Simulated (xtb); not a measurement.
## Run report: C3H7NSi, frequency calculation (part 1 of 2)

C3H7NSi, multiplicity 3, computed with GFN1-xTB, GBSA solvent ch2cl2 (xtb 6.7.1).

The geometry was optimised with GFN1-xTB/GBSA(ch2cl2).

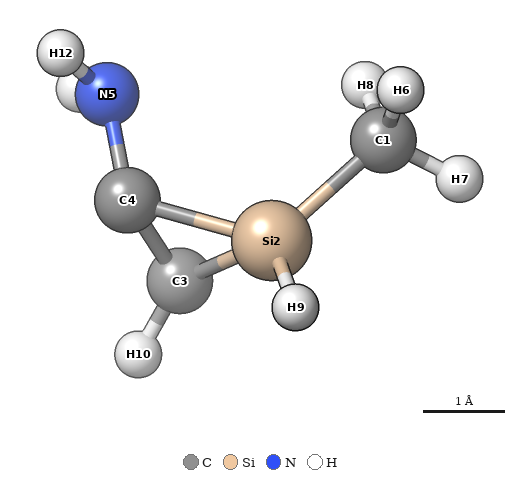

The structure (ball-and-stick view, seen at a tilt; atoms are numbered from 1 in the order of the input). Bond lengths as drawn: C–C 1.49 Å, C–H 1.08 to 1.10 Å, C–N 1.41 Å, C–Si 1.82 to 1.92 Å, H–N 1.01 Å and H–Si 1.45 Å.

Input (coord)
```
$coord
      2.966870015662      1.019771805893     -0.583830886203  c
      0.851869639720     -1.405994031244      1.016143531734  si
     -1.678700408289     -2.965981844384     -0.702260022433  c
     -2.735038414693     -0.908183478234      0.892593237706  c
     -3.680903031852      1.355198193014     -0.135625643964  n
      3.580369602022      2.506683909794      0.721025002851  h
      4.703906269418      0.184550653331     -1.339853616882  h
      2.041867974919      1.977012574322     -2.170142584259  h
      2.069703640735     -2.511011382619      3.201139363332  h
     -2.518797054252     -4.833276919910     -0.656056218686  h
     -4.719912249694      1.106472440491     -1.714548512873  h
     -4.589766811491      2.434987700625      1.144210271200  h
$end
```

File xcontrol
```
$chrg 0
$spin 2
$end
```

Machine: 1 thread of Intel Xeon @ 2.50GHz (Skylake/Cascade Lake), 64 GiB of memory available, shared host.

Run as:
```bash
xtb coord --gfn 1 --input xcontrol --gbsa ch2cl2 --cma --hess > out.txt
```

Output
```
* xtb version 6.7.1
   ID    Z sym.   atoms
    1    6 c      1, 3, 4
    2   14 si     2
    3    7 n      5
    4    1 h      6-12

           -------------------------------------------------
          |                Calculation Setup                |
           -------------------------------------------------

          program call               : xtb coord --gfn 1 --input xcontrol --gbsa ch2cl2 --cma --hess
          coordinate file            : coord
          omp threads                :                     1

           -------------------------------------------------
          |                 G F N 1 - x T B                 |
           -------------------------------------------------

      * Hamiltonian:
        H0-scaling (s, p, d)           1.850000    2.250000    2.000000
        zeta-weighting                 0.000000
      * Dispersion:
        s8                             2.400000
        a1                             0.630000
        a2                             5.000000
        s9                             0.000000
      * Repulsion:
        kExp                           1.500000
        rExp                           1.000000
      * Coulomb:
        alpha                          2.000000
        third order                    atomic
        anisotropic                    false
      * Halogen bond correction:
        rad-scale                      1.300000
        damping                        0.440000

      * Solvation model:               GBSA
        Solvent                        ch2cl2
        Parameter file                 internal GFN1-xTB/GBSA
        Dielectric constant                7.0000E+00
        Reference state                gsolv [1 M gas/solution]
        Free energy shift                  3.5459E-03 Eh       2.2251E+00 kcal/mol
        Temperature                        2.9815E+02 K
        Density                            1.3300E+00 kg/L
        Solvent mass                       8.4930E+01 g/mol
        Interaction kernel             Still
        Born radius scaling (c1)           1.4929E+00
        Born radii integrator          GBOBC
        Born offset                        6.4057E-02 a0       1.2105E-01 AA
        H-bond correction              false
        Ion screening                  false
        Surface tension                    1.0000E-05 Eh       1.5569E+01 dyn/cm
        Grid points                               230 per atom

          ...................................................
          :                      SETUP                      :
          :.................................................:
          :  # basis functions                  40          :
          :  # atomic orbitals                  39          :
          :  # shells                           25          :
          :  # electrons                        28          :
          :  # halogen bonds                     0          :
          :  max. iterations                   250          :
          :  Hamiltonian                  GFN1-xTB          :
          :  restarted?                      false          :
          :  GBSA solvation                   true          :
          :  PC potential                    false          :
          :  electronic temp.          300.0000000     K    :
          :  accuracy                    1.0000000          :
          :  -> integral cutoff          0.2500000E+02      :
          :  -> integral neglect         0.1000000E-07      :
          :  -> SCF convergence          0.1000000E-05 Eh   :
          :  -> wf. convergence          0.2000000E-04 e    :
          :  Broyden damping             0.4000000          :
          :  net charge                          0          :
          :  unpaired electrons                  2          :
          ...................................................

 iter      E             dE          RMSdq      gap      omega  full diag
   1    -15.1563743 -0.151564E+02  0.798E+00    2.60       0.0  T
   2    -15.1696537 -0.132795E-01  0.479E+00    2.93       1.0  T
   3    -15.1694990  0.154694E-03  0.465E-01    2.85       1.0  T
   4    -15.1703282 -0.829121E-03  0.109E-01    2.97       1.0  T
   5    -15.1704106 -0.824160E-04  0.363E-02    2.92       1.0  T
   6    -15.1704179 -0.731498E-05  0.816E-03    2.93       3.5  T
   7    -15.1704179 -0.533716E-07  0.318E-03    2.92       9.1  T
   8    -15.1704180 -0.351407E-07  0.313E-04    2.93      92.3  T
   9    -15.1704180 -0.213147E-09  0.790E-05    2.93     365.2  T
  10    -15.1704180 -0.166658E-10  0.158E-05    2.93    1824.7  T

   *** convergence criteria satisfied after 10 iterations ***

         #    Occupation            Energy/Eh            Energy/eV
      -------------------------------------------------------------
         1        2.0000           -0.7617688             -20.7288
       ...           ...                  ...                  ...
         9        2.0000           -0.4998182             -13.6007
        10        2.0000           -0.4750851             -12.9277
        11        2.0000           -0.4522275             -12.3057
        12        2.0000           -0.4292980             -11.6818
        13        2.0000           -0.4208835             -11.4528
        14        1.0000           -0.3380908              -9.1999
        15        1.0000           -0.2985634              -8.1243 (HOMO)
        16                         -0.1910641              -5.1991 (LUMO)
        17                         -0.1761416              -4.7931
        18                         -0.1298550              -3.5335
        19                         -0.1105966              -3.0095
        20                         -0.1051509              -2.8613
       ...                                ...                  ...
        39                          1.4358809              39.0723
      -------------------------------------------------------------
                  HL-Gap            0.1074993 Eh            2.9252 eV
             Fermi-level           -0.3121504 Eh           -8.4940 eV

 transition dipole moment (au) for excitation:          14          15
     X       Y       Z
   0.1478   0.4887  -0.4147  total (au/Debye):    0.658   1.672
 dE (eV)             :    1.076
 oscillator strength :  0.16126E-01

 SCC (total)                   0 d,  0 h,  0 min,  0.018 sec
 SCC setup                      ...        0 min,  0.000 sec (  2.138%)
 Dispersion                     ...        0 min,  0.000 sec (  0.286%)
 classical contributions        ...        0 min,  0.000 sec (  0.133%)
 integral evaluation            ...        0 min,  0.003 sec ( 17.813%)
 iterations                     ...        0 min,  0.004 sec ( 22.495%)
 molecular gradient             ...        0 min,  0.006 sec ( 34.693%)
 printout                       ...        0 min,  0.004 sec ( 22.351%)

         :::::::::::::::::::::::::::::::::::::::::::::::::::::
         ::                     SUMMARY                     ::
         :::::::::::::::::::::::::::::::::::::::::::::::::::::
         :: total energy             -14.989725590573 Eh    ::
         :: total w/o Gsasa/hb       -14.985141429436 Eh    ::
         :: gradient norm              0.000087822275 Eh/a0 ::
         :: HOMO-LUMO gap              2.925204226251 eV    ::
         ::.................................................::
         :: SCC energy               -15.170417982178 Eh    ::
         :: -> electrostatic           0.016932827556 Eh    ::
         :: -> Gsolv                  -0.008914301074 Eh    ::
         ::    -> Gelec               -0.004330139938 Eh    ::
         ::    -> Gsasa               -0.008130037766 Eh    ::
         ::    -> Ghb                  0.000000000000 Eh    ::
         ::    -> Gshift               0.003545876630 Eh    ::
         :: repulsion energy           0.184832401426 Eh    ::
         :: dispersion energy         -0.004140009820 Eh    ::
         :: halogen bond corr.         0.000000000000 Eh    ::
         :: add. restraining           0.000000000000 Eh    ::
         :: total charge               0.000000000000 e     ::
         :::::::::::::::::::::::::::::::::::::::::::::::::::::

           -------------------------------------------------
          |                Numerical Hessian                |
           -------------------------------------------------
step length          :   0.00500
SCC accuracy         :   0.30000
Hessian scale factor :   1.00000
frozen atoms in %    :   0.00000    0
RMS gradient         :   0.00009
estimated CPU  time      0.01 min

writing file <hessian>.

 projected vibrational frequencies (cm⁻¹)
eigval :       -0.00    -0.00    -0.00     0.00     0.00     0.00
eigval :       72.48    82.88   174.99   232.65   289.21   363.33
eigval :      452.82   523.50   566.56   627.20   650.02   658.81
eigval :      678.95   776.10   789.09   950.91   988.97  1116.07
eigval :     1266.19  1317.31  1428.24  1434.14  1500.93  2204.18
eigval :     2961.34  2989.94  2995.19  3064.70  3473.49  3558.13
           -------------------------------------------------
          |                Property Printout                |
           -------------------------------------------------

    * Orbital Energies and Occupations
```

The xtb run behind this (12 atoms in its input) took 0.95 s on one thread of Intel Xeon Platinum 8259CL (Skylake/Cascade Lake). The machine was shared with other jobs, which can slow a run.
